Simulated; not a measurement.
# Run report: Si₁₀H₅Cl, nudged elastic band (part 1 of 3)

Si₁₀H₅Cl (slab, 32 atoms in the cell), computed with DFT PBE, scalar-relativistic, plane waves, PAW, PAW set soft_1, no spin polarisation.

The input holds or restrains some coordinates. It belongs to a series of runs on one base structure; here: band between the two ends.

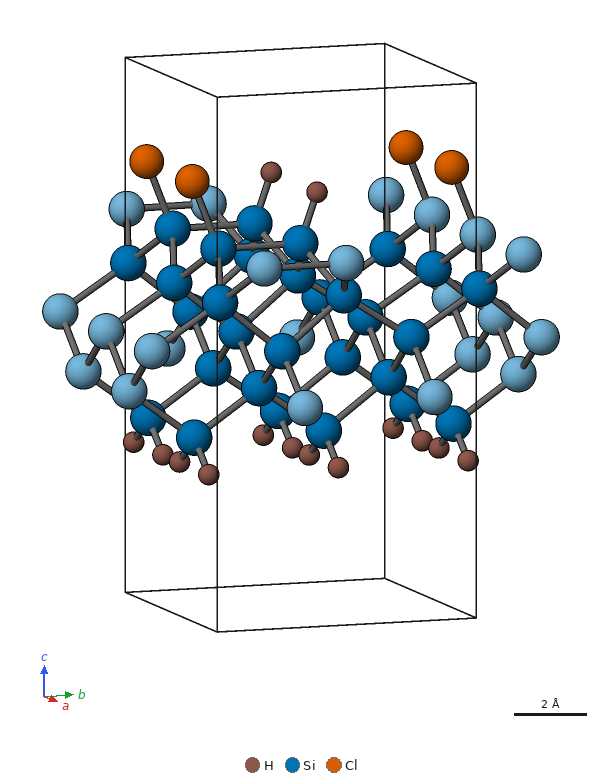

**Figure 1.** The starting structure (ball-and-stick view of the cell of the calculation, with the vacuum cut short, seen slightly off an axis; neighbours outside the cell are drawn fainter). An atom can appear more than once, as a periodic image.

Results in brief

```csv
quantity,value
outcome,converged under the restraints of the input
"highest image above the start",2.188 eV
"highest image above the end",2.188 eV
electrons treated,104
hardware,"2 threads of Arm Neoverse N1, 24 GiB of memory available, shared host"
wall time,44 min (CPU time 76 min)
peak memory,2.7 GiB
```

Input
```yaml
crystal:
  lattice:
    - [7.67918, 0.0, 0.0]
    - [0.0, 7.67918, 0.0]
    - [0.0, 0.0, 18.254362]
  atoms:
    - { symbol: H, position: [0.409392, 0.0, 0.0547814] }
    - { symbol: H, position: [0.090608, 0.0, 0.0547814] }
    - { symbol: H, position: [0.909392, 0.0, 0.0547814] }
    - { symbol: H, position: [0.590608, 0.0, 0.0547814] }
    - { symbol: H, position: [0.409392, 0.5, 0.0547814] }
    - { symbol: H, position: [0.090608, 0.5, 0.0547814] }
    - { symbol: H, position: [0.909392, 0.5, 0.0547814] }
    - { symbol: H, position: [0.590608, 0.5, 0.0547814] }
    - { symbol: Si, position: [0.25, 0.0, 0.1021948] }
    - { symbol: Si, position: [0.75, 0.0, 0.1021948] }
    - { symbol: Si, position: [0.25, 0.5, 0.1021948] }
    - { symbol: Si, position: [0.75, 0.5, 0.1021948] }
    - { symbol: Si, position: [0.25026556, 0.25008781, 0.17339981] }
    - { symbol: Si, position: [0.75030241, 0.25007235, 0.17340645] }
    - { symbol: Si, position: [0.24992488, 0.74987622, 0.1795042] }
    - { symbol: Si, position: [0.74994755, 0.74989314, 0.17950099] }
    - { symbol: Si, position: [0.00029062, 0.25128736, 0.24585971] }
    - { symbol: Si, position: [0.50027156, 0.25135315, 0.2458327] }
    - { symbol: Si, position: [-9.861e-05, 0.74930776, 0.25691325] }
    - { symbol: Si, position: [0.49991249, 0.7492918, 0.25689651] }
    - { symbol: Si, position: [-0.00034637, 0.01159996, 0.32613905] }
    - { symbol: Si, position: [0.4996036, 0.01162436, 0.32607694] }
    - { symbol: Si, position: [-0.00026058, 0.48835084, 0.32731951] }
    - { symbol: Si, position: [0.49979755, 0.4883717, 0.32733475] }
    - { symbol: Si, position: [0.24965855, 0.09401199, 0.39261878] }
    - { symbol: Si, position: [0.74957471, 0.09384628, 0.39259258] }
    - { symbol: Si, position: [0.24971245, 0.4092785, 0.39415044] }
    - { symbol: Si, position: [0.74973283, 0.40915201, 0.39419139] }
    - { symbol: H, position: [0.249502, 0.4740621, 0.47166089] }
    - { symbol: H, position: [0.74961068, 0.47386439, 0.47171259] }
    - { symbol: Cl, position: [0.25061716, 0.99367711, 0.49897854] }
    - { symbol: Cl, position: [0.75014758, 0.99296567, 0.49887129] }
basis:
  ecutwfc: 420.0
kpoints:
  mp_grid: { grid: [2, 2, 1] }
hamiltonian:
  xc: pbe
  pseudopotentials: { kind: paw, paw: { folder: soft_1 } }
scf:
  occupations: { method: fermi_dirac, width: 0.02 }
  lower_state_search: "off"
neb:
  images: 5
  f_tol: 0.03
  initial_path: linear
  max_iterations: 29
  spring: 1.0
  constraints: [{ sites: [0, 1, 2, 3, 4, 5, 6, 7, 8, 9, 10, 11] }]
  final_atoms:
    - { symbol: H, position: [0.40939201, 0.0, 0.05478143] }
    - { symbol: H, position: [0.09060797, 0.0, 0.05478143] }
    - { symbol: H, position: [0.90939198, 0.0, 0.05478143] }
    - { symbol: H, position: [0.59060795, 0.0, 0.05478143] }
    - { symbol: H, position: [0.40939201, 0.49999998, 0.05478143] }
    - { symbol: H, position: [0.09060797, 0.49999998, 0.05478143] }
    - { symbol: H, position: [0.90939198, 0.49999998, 0.05478143] }
    - { symbol: H, position: [0.59060795, 0.49999998, 0.05478143] }
    - { symbol: Si, position: [0.24999999, 0.0, 0.10219475] }
    - { symbol: Si, position: [0.74999997, 0.0, 0.10219475] }
    - { symbol: Si, position: [0.24999999, 0.49999998, 0.10219475] }
    - { symbol: Si, position: [0.74999997, 0.49999998, 0.10219475] }
    - { symbol: Si, position: [0.25030211, 0.25007242, 0.17340635] }
    - { symbol: Si, position: [0.75026521, 0.2500879, 0.1733997] }
    - { symbol: Si, position: [0.24994767, 0.74989271, 0.17950087] }
    - { symbol: Si, position: [0.74992499, 0.74987585, 0.17950407] }
    - { symbol: Si, position: [0.00027129, 0.25135354, 0.24583259] }
    - { symbol: Si, position: [0.5002903, 0.25128765, 0.24585962] }
    - { symbol: Si, position: [-8.734e-05, 0.74929081, 0.2568962] }
    - { symbol: Si, position: [0.49990154, 0.74930675, 0.25691295] }
    - { symbol: Si, position: [-0.00039588, 0.0116235, 0.32607625] }
    - { symbol: Si, position: [0.49965404, 0.01159904, 0.32613838] }
    - { symbol: Si, position: [-0.00020203, 0.48837176, 0.32733511] }
    - { symbol: Si, position: [0.49973989, 0.48835085, 0.32731984] }
    - { symbol: Si, position: [0.24957526, 0.09384693, 0.39259112] }
    - { symbol: Si, position: [0.74965907, 0.09401275, 0.39261717] }
    - { symbol: Si, position: [0.24973339, 0.40914991, 0.39419124] }
    - { symbol: Si, position: [0.74971293, 0.40927638, 0.39415037] }
    - { symbol: H, position: [0.2496117, 0.47384657, 0.47171473] }
    - { symbol: H, position: [0.74950249, 0.47404395, 0.47166316] }
    - { symbol: Cl, position: [0.75061789, 0.99368996, 0.49897752] }
    - { symbol: Cl, position: [1.2501481, 0.99297862, 0.49887056] }
  order_check: true
```

Run as:
```bash
dft run input.yaml --threads 2 --pin off --max-ram 5120MiB --backend cpu --events-out ev --progress --plain --runs-dir out
```

Output
```
Warning: neb: disabling space-group detection — the band's intermediate images generally break the endpoint symmetry, so no spatial operation reduces the k-mesh or symmetrises the density, except that a semilocal band can use its path's symmetry ahead of convergence; time reversal is kept, so that k and −k are solved as one point where they differ and the mesh holds both, and exact exchange and, on two spinor components, a DFT+U term hold to it where the run has them: on two components no moment then forms, and a state that bears one, which a typed moment (crystal.atoms[].spin; refused beside efield: under a hybrid functional) reaches, can lie lower, under hf by electronvolts; crystal.symmetry.detect: false (a key that needs symmetry detection or time reversal refuses this as the deck is read) with time_reversal: false beside it drops time reversal too
Engine: dft, aarch64-unknown-linux-gnu
Pseudopotentials: kind: paw
Pseudopotential: H, paw, valence charge 1, recommended cutoff 420 eV (normal), [file]
Pseudopotential: Si, paw, valence charge 4, recommended cutoff 420 eV (normal), [file]
Pseudopotential: Cl, paw, valence charge 7, recommended cutoff 420 eV (normal), [file]
Functional definition: PBE
  parameter kappa = 0.804
  parameter beta = 0.06672455060314922
  exchange = pbe_x(kappa = kappa, mu = beta*pi^2/3)
  correlation = pbe_c(beta = beta)
parallel-image band execution: 2 concurrent image workers
NEB image 0
Crystal: 32 atoms, lattice volume = 1076.456 Å³
Basis set: ecut = 420 eV, 21001 PW (Γ), exchange–correlation on 108×108×250 points (8 copies of the dense FFT grid, shifted against one another)
Bands: 84, of which v1, the nominal top of the filled ones, is band 52 counted from 1 (51 counted from 0)
Symmetry: 1 space group operations
k-points: 4
Non-local potential: H, projectors of the file, l = 0: 2, l = 1: 1
Non-local potential: Si, projectors of the file, l = 0: 2, l = 1: 2, l = 2: 1
Non-local potential: Cl, projectors of the file, l = 0: 2, l = 1: 2, l = 2: 1
PAW form: soft (Blöchl's): semilocal exchange-correlation on the pseudo side does not see the compensation charge
PAW one-centre angular grid: H, 110 points (default); XC on 64 Gauss nodes
PAW one-centre angular grid: Si, 110 points (default); XC on 64 Gauss nodes
PAW one-centre angular grid: Cl, 110 points (default); XC on 64 Gauss nodes
Initial density: superposition of atomic densities (neutral atoms: chi_scale 0, normalization atom)
Initial wavefunctions: pseudopotential atomic-orbital guess
Functional: x = pbe(κ = 0.804, μ = 0.2195149727645171), c = pbe(β = 0.06672455060314922)
SCF iter   1: F=—  HF=-15038.484725 eV  |F-HF|=—  |Δ(HF+E_count)|=         —  Δρ=4.15e-2  dr2=1.73e1  ethr=3.10e-3  ⟨swp⟩=9.0  Hψ=2077  notcnv=0  defer=46
preconditioner: auto → Resta (q_TF=auto, 1.848 Å⁻¹)  ε∞=2.7  [insulator: Δε(μ)=1.470 eV  Ē_g=8.765 eV  σ=0.020 eV  W_gap=1.00  n_scr=110 (ndim 8)  ℏωp=11.3 eV  f_vac=0.414  D(μ)=0.00/eV (n_scr^D=0)  ε∞_Penn≈2.7  vacuum switching on, ρ_ref=5.6e-3 e/Å³]
SCF iter   2: F=—  HF=-15034.559856 eV  |F-HF|=—  |Δ(HF+E_count)|=    3.92e0  Δρ=2.02e-2  dr2=4.33e0  ethr=3.10e-3  ⟨swp⟩=3.0  Hψ=572  notcnv=0  defer=106
SCF iter   3: F=—  HF=-15033.494929 eV  |F-HF|=—  |Δ(HF+E_count)|=    1.06e0  Δρ=2.70e-3  dr2=5.88e-1  ethr=3.10e-3  ⟨swp⟩=3.0  Hψ=480  notcnv=0  defer=105
SCF iter   4: F=—  HF=-15033.434334 eV  |F-HF|=—  |Δ(HF+E_count)|=   6.06e-2  Δρ=1.40e-3  dr2=8.06e-2  ethr=5.65e-4  ⟨swp⟩=3.0  Hψ=414  notcnv=0  defer=105
SCF iter   5: F=—  HF=-15033.435866 eV  |F-HF|=—  |Δ(HF+E_count)|=   1.53e-3  Δρ=5.83e-4  dr2=6.49e-3  ethr=7.75e-5  ⟨swp⟩=3.0  Hψ=361  notcnv=0  defer=105
SCF iter   6: F=—  HF=-15033.438350 eV  |F-HF|=—  |Δ(HF+E_count)|=   2.48e-3  Δρ=1.85e-4  dr2=8.51e-4  ethr=6.24e-6  ⟨swp⟩=3.0  Hψ=433  notcnv=0  defer=105
SCF iter   7: F=—  HF=-15033.438686 eV  |F-HF|=—  |Δ(HF+E_count)|=   3.36e-4  Δρ=5.22e-5  dr2=8.39e-5  ethr=8.19e-7  ⟨swp⟩=2.0  Hψ=396  notcnv=0  defer=105
SCF iter   8: F=—  HF=-15033.438554 eV  |F-HF|=—  |Δ(HF+E_count)|=   1.32e-4  Δρ=1.84e-5  dr2=4.65e-6  ethr=8.06e-8  ⟨swp⟩=2.0  Hψ=471  notcnv=0  defer=105
SCF iter   9: F=—  HF=-15033.438559 eV  |F-HF|=—  |Δ(HF+E_count)|=   4.62e-6  Δρ=6.42e-6  dr2=8.27e-7  ethr=4.47e-9  ⟨swp⟩=2.0  Hψ=429  notcnv=0  defer=105
SCF iter  10: F=-15033.438559 eV  HF=-15033.438559 eV  |F-HF|=2.75e-8  |Δ(HF+E_count)|=   3.65e-7  Δρ=1.69e-6  dr2=5.58e-8  ethr=9.62e-11  ⟨swp⟩=4.0  Hψ=1300  notcnv=0
SCF 1 converged in 10 iterations: F = -15033.438559 eV  dr2 = 5.58e-8
  greatest PAW one-centre occupation: 0.905 electrons in one spin orbital (limit 2), on the Cl atom at site 30 (counted from 0), in its partial waves of l = 0
NSCF: frozen V_eff on 4 k-points
NEB image 6
SCF iter   1: F=—  HF=-15038.484814 eV  |F-HF|=—  |Δ(HF+E_count)|=         —  Δρ=4.15e-2  dr2=1.73e1  ethr=3.10e-3  ⟨swp⟩=9.0  Hψ=2077  notcnv=0  defer=46
SCF iter   2: F=—  HF=-15034.559874 eV  |F-HF|=—  |Δ(HF+E_count)|=    3.92e0  Δρ=2.02e-2  dr2=4.33e0  ethr=3.10e-3  ⟨swp⟩=3.0  Hψ=572  notcnv=0  defer=106
SCF iter   3: F=—  HF=-15033.494690 eV  |F-HF|=—  |Δ(HF+E_count)|=    1.07e0  Δρ=2.70e-3  dr2=5.87e-1  ethr=3.10e-3  ⟨swp⟩=3.0  Hψ=480  notcnv=0  defer=105
SCF iter   4: F=—  HF=-15033.434325 eV  |F-HF|=—  |Δ(HF+E_count)|=   6.04e-2  Δρ=1.40e-3  dr2=8.07e-2  ethr=5.64e-4  ⟨swp⟩=3.0  Hψ=414  notcnv=0  defer=105
SCF iter   5: F=—  HF=-15033.435847 eV  |F-HF|=—  |Δ(HF+E_count)|=   1.52e-3  Δρ=5.83e-4  dr2=6.49e-3  ethr=7.76e-5  ⟨swp⟩=3.0  Hψ=361  notcnv=0  defer=105
SCF iter   6: F=—  HF=-15033.438334 eV  |F-HF|=—  |Δ(HF+E_count)|=   2.49e-3  Δρ=1.85e-4  dr2=8.51e-4  ethr=6.24e-6  ⟨swp⟩=3.0  Hψ=433  notcnv=0  defer=105
SCF iter   7: F=—  HF=-15033.438674 eV  |F-HF|=—  |Δ(HF+E_count)|=   3.40e-4  Δρ=5.22e-5  dr2=8.40e-5  ethr=8.18e-7  ⟨swp⟩=2.0  Hψ=396  notcnv=0  defer=105
SCF iter   8: F=—  HF=-15033.438552 eV  |F-HF|=—  |Δ(HF+E_count)|=   1.22e-4  Δρ=1.84e-5  dr2=4.65e-6  ethr=8.08e-8  ⟨swp⟩=2.0  Hψ=471  notcnv=0  defer=105
SCF iter   9: F=—  HF=-15033.438556 eV  |F-HF|=—  |Δ(HF+E_count)|=   4.63e-6  Δρ=6.42e-6  dr2=8.26e-7  ethr=4.47e-9  ⟨swp⟩=2.0  Hψ=429  notcnv=0  defer=105
SCF iter  10: F=-15033.438557 eV  HF=-15033.438557 eV  |F-HF|=2.75e-8  |Δ(HF+E_count)|=   3.65e-7  Δρ=1.69e-6  dr2=5.59e-8  ethr=9.62e-11  ⟨swp⟩=4.0  Hψ=1300  notcnv=0
SCF 2 converged in 10 iterations: F = -15033.438557 eV  dr2 = 5.59e-8
NSCF: frozen V_eff on 4 k-points
NEB end point (image 0): max|allowed force component| = 2.809e-2 eV/Å (the criterion of neb.relax_end_points is 1.000e-2)
NEB end point (image 6): max|allowed force component| = 2.844e-2 eV/Å (the criterion of neb.relax_end_points is 1.000e-2)
NEB image 1
SCF iter   1: F=—  HF=-15038.089638 eV  |F-HF|=—  |Δ(HF+E_count)|=         —  Δρ=4.15e-2  dr2=1.72e1  ethr=3.10e-3  ⟨swp⟩=8.8  Hψ=2043  notcnv=0  defer=49
[...]
preconditioner: auto → Resta (q_TF=auto, 1.848 Å⁻¹)  ε∞=2.6  [insulator: Δε(μ)=1.532 eV  Ē_g=9.105 eV  σ=0.020 eV  W_gap=1.00  n_scr=110 (ndim 8)  ℏωp=11.5 eV  f_vac=0.413  D(μ)=0.00/eV (n_scr^D=0)  ε∞_Penn≈2.6  vacuum switching on, ρ_ref=6.0e-3 e/Å³]
  greatest PAW one-centre occupation: 0.906 electrons in one spin orbital (limit 2), on the Cl atom at site 30 (counted from 0), in its partial waves of l = 0
NEB image 2
preconditioner: auto → Resta (q_TF=auto, 1.848 Å⁻¹)  ε∞=2.7  [insulator: Δε(μ)=1.600 eV  Ē_g=8.982 eV  σ=0.020 eV  W_gap=1.00  n_scr=110 (ndim 8)  ℏωp=11.5 eV  f_vac=0.413  D(μ)=0.00/eV (n_scr^D=0)  ε∞_Penn≈2.7  vacuum switching on, ρ_ref=5.9e-3 e/Å³]
  greatest PAW one-centre occupation: 0.908 electrons in one spin orbital (limit 2), on the Cl atom at site 30 (counted from 0), in its partial waves of l = 0
NEB image 3
preconditioner: auto → Resta (q_TF=auto, 1.848 Å⁻¹)  ε∞=2.7  [insulator: Δε(μ)=1.276 eV  Ē_g=8.920 eV  σ=0.020 eV  W_gap=1.00  n_scr=110 (ndim 8)  ℏωp=11.5 eV  f_vac=0.412  D(μ)=0.00/eV (n_scr^D=0)  ε∞_Penn≈2.7  vacuum switching on, ρ_ref=5.8e-3 e/Å³]
  greatest PAW one-centre occupation: 0.909 electrons in one spin orbital (limit 2), on the Cl atom at site 31 (counted from 0), in its partial waves of l = 0
NEB image 4
preconditioner: auto → Resta (q_TF=auto, 1.848 Å⁻¹)  ε∞=2.7  [insulator: Δε(μ)=1.598 eV  Ē_g=8.984 eV  σ=0.020 eV  W_gap=1.00  n_scr=110 (ndim 8)  ℏωp=11.5 eV  f_vac=0.413  D(μ)=0.00/eV (n_scr^D=0)  ε∞_Penn≈2.7  vacuum switching on, ρ_ref=5.9e-3 e/Å³]
  greatest PAW one-centre occupation: 0.908 electrons in one spin orbital (limit 2), on the Cl atom at site 31 (counted from 0), in its partial waves of l = 0
NEB image 5
preconditioner: auto → Resta (q_TF=auto, 1.848 Å⁻¹)  ε∞=2.6  [insulator: Δε(μ)=1.528 eV  Ē_g=9.108 eV  σ=0.020 eV  W_gap=1.00  n_scr=110 (ndim 8)  ℏωp=11.5 eV  f_vac=0.413  D(μ)=0.00/eV (n_scr^D=0)  ε∞_Penn≈2.6  vacuum switching on, ρ_ref=6.0e-3 e/Å³]
  greatest PAW one-centre occupation: 0.906 electrons in one spin orbital (limit 2), on the Cl atom at site 31 (counted from 0), in its partial waves of l = 0
NEB iter   1: max|band force component| = 1.274e0 eV/Å  barrier→ = 2.8495 eV  barrier← = 2.8495 eV  Δτ_max = 0.2000 Å  (73 SCF iters)
NEB image 1
Initial density: handed on by an earlier stage of this run
Initial wavefunctions: those handed on with the density
preconditioner: auto → Resta (q_TF=auto, 1.848 Å⁻¹)  ε∞=2.7  [insulator: Δε(μ)=1.349 eV  Ē_g=8.850 eV  σ=0.020 eV  W_gap=1.00  n_scr=110 (ndim 8)  ℏωp=11.5 eV  f_vac=0.448  D(μ)=0.00/eV (n_scr^D=0)  ε∞_Penn≈2.7  vacuum switching on, ρ_ref=5.7e-3 e/Å³]
NEB image 2
preconditioner: auto → Resta (q_TF=auto, 1.848 Å⁻¹)  ε∞=2.7  [insulator: Δε(μ)=1.491 eV  Ē_g=8.748 eV  σ=0.020 eV  W_gap=1.00  n_scr=110 (ndim 8)  ℏωp=11.5 eV  f_vac=0.448  D(μ)=0.00/eV (n_scr^D=0)  ε∞_Penn≈2.7  vacuum switching on, ρ_ref=5.5e-3 e/Å³]
  greatest PAW one-centre occupation: 0.907 electrons in one spin orbital (limit 2), on the Cl atom at site 30 (counted from 0), in its partial waves of l = 0
NEB image 3
preconditioner: auto → Resta (q_TF=auto, 1.848 Å⁻¹)  ε∞=2.8  [insulator: Δε(μ)=1.066 eV  Ē_g=8.619 eV  σ=0.020 eV  W_gap=1.00  n_scr=110 (ndim 8)  ℏωp=11.5 eV  f_vac=0.447  D(μ)=0.00/eV (n_scr^D=0)  ε∞_Penn≈2.8  vacuum switching on, ρ_ref=5.4e-3 e/Å³]
NEB image 4
preconditioner: auto → Resta (q_TF=auto, 1.848 Å⁻¹)  ε∞=2.7  [insulator: Δε(μ)=1.487 eV  Ē_g=8.750 eV  σ=0.020 eV  W_gap=1.00  n_scr=110 (ndim 8)  ℏωp=11.5 eV  f_vac=0.448  D(μ)=0.00/eV (n_scr^D=0)  ε∞_Penn≈2.7  vacuum switching on, ρ_ref=5.6e-3 e/Å³]
  greatest PAW one-centre occupation: 0.907 electrons in one spin orbital (limit 2), on the Cl atom at site 31 (counted from 0), in its partial waves of l = 0
NEB image 5
preconditioner: auto → Resta (q_TF=auto, 1.848 Å⁻¹)  ε∞=2.7  [insulator: Δε(μ)=1.346 eV  Ē_g=8.852 eV  σ=0.020 eV  W_gap=1.00  n_scr=110 (ndim 8)  ℏωp=11.5 eV  f_vac=0.448  D(μ)=0.00/eV (n_scr^D=0)  ε∞_Penn≈2.7  vacuum switching on, ρ_ref=5.7e-3 e/Å³]
NEB iter   2: max|band force component| = 6.545e-1 eV/Å  barrier→ = 2.6318 eV  barrier← = 2.6318 eV  Δτ_max = 0.2000 Å  (43 SCF iters)
[... from here on the SCF iterations and repeated set-up lines of each step are left out, up to the last step ...]
NEB image 1
NEB image 2
NEB image 3
NEB image 4
NEB image 5
NEB iter   3: max|band force component| = 4.756e-1 eV/Å  barrier→ = 2.5518 eV  barrier← = 2.5518 eV  CI = image 3  Δτ_max = 0.2000 Å  (40 SCF iters)
NEB image 1
NEB image 2
NEB image 3
NEB image 4
NEB image 5
NEB iter   4: max|band force component| = 1.633e-1 eV/Å  barrier→ = 2.5115 eV  barrier← = 2.5115 eV  CI = image 3  Δτ_max = 0.1995 Å  (38 SCF iters)
NEB image 1
NEB image 2
NEB image 3
NEB image 4
NEB image 5
NEB iter   5: max|band force component| = 1.395e-1 eV/Å  barrier→ = 2.4933 eV  barrier← = 2.4933 eV  CI = image 3  Δτ_max = 0.0306 Å  (43 SCF iters)
NEB image 1
NEB image 2
NEB image 3
NEB image 4
NEB image 5
NEB iter   6: max|band force component| = 3.515e-2 eV/Å  barrier→ = 2.4878 eV  barrier← = 2.4878 eV  CI = image 3  Δτ_max = 0.0305 Å  (33 SCF iters)
NEB image 1
NEB image 2
NEB image 3
NEB image 4
NEB image 5
NEB iter   7: max|band force component| = 3.680e-2 eV/Å  barrier→ = 2.4870 eV  barrier← = 2.4870 eV  CI = image 3  Δτ_max = 0.0152 Å  (30 SCF iters)
NEB image 1
NEB image 2
NEB image 3
NEB image 4
NEB image 5
NEB iter   8: max|band force component| = 5.635e-2 eV/Å  barrier→ = 2.4858 eV  barrier← = 2.4858 eV  CI = image 3  Δτ_max = 0.0076 Å  (26 SCF iters)
NEB image 1
NEB image 2
NEB image 3
NEB image 4
NEB image 5
NEB iter   9: max|band force component| = 7.211e-2 eV/Å  barrier→ = 2.4847 eV  barrier← = 2.4847 eV  CI = image 3  Δτ_max = 0.0152 Å  (24 SCF iters)
NEB image 1
NEB image 2
NEB image 3
NEB image 4
NEB image 5
NEB iter  10: max|band force component| = 1.052e-1 eV/Å  barrier→ = 2.4817 eV  barrier← = 2.4817 eV  CI = image 3  Δτ_max = 0.0305 Å  (24 SCF iters)
NEB image 1
NEB image 2
NEB image 3
NEB image 4
NEB image 5
NEB iter  11: max|band force component| = 1.763e-1 eV/Å  barrier→ = 2.4726 eV  barrier← = 2.4726 eV  CI = image 3  Δτ_max = 0.0609 Å  (26 SCF iters)
NEB image 1
NEB image 2
NEB image 3
NEB image 4
NEB image 5
NEB iter  12: max|band force component| = 3.267e-1 eV/Å  barrier→ = 2.4439 eV  barrier← = 2.4439 eV  CI = image 3  Δτ_max = 0.1218 Å  (30 SCF iters)
NEB image 1
NEB image 2
NEB image 3
NEB image 4
NEB image 5
NEB iter  13: max|band force component| = 5.484e-1 eV/Å  barrier→ = 2.3555 eV  barrier← = 2.3555 eV  CI = image 3  Δτ_max = 0.1984 Å  (34 SCF iters)
NEB image 1
NEB image 2
NEB image 3
NEB image 4
NEB image 5
NEB iter  14: max|band force component| = 6.547e-1 eV/Å  barrier→ = 2.2737 eV  barrier← = 2.2737 eV  CI = image 3  Δτ_max = 0.0996 Å  (39 SCF iters)
NEB image 1
NEB image 2
NEB image 3
NEB image 4
NEB image 5
NEB iter  15: max|band force component| = 2.124e-1 eV/Å  barrier→ = 2.2088 eV  barrier← = 2.2088 eV  CI = image 3  Δτ_max = 0.0700 Å  (34 SCF iters)
NEB image 1
NEB image 2
NEB image 3
NEB image 4
NEB image 5
NEB iter  16: max|band force component| = 1.379e-1 eV/Å  barrier→ = 2.1954 eV  barrier← = 2.1954 eV  CI = image 3  Δτ_max = 0.1162 Å  (34 SCF iters)
```
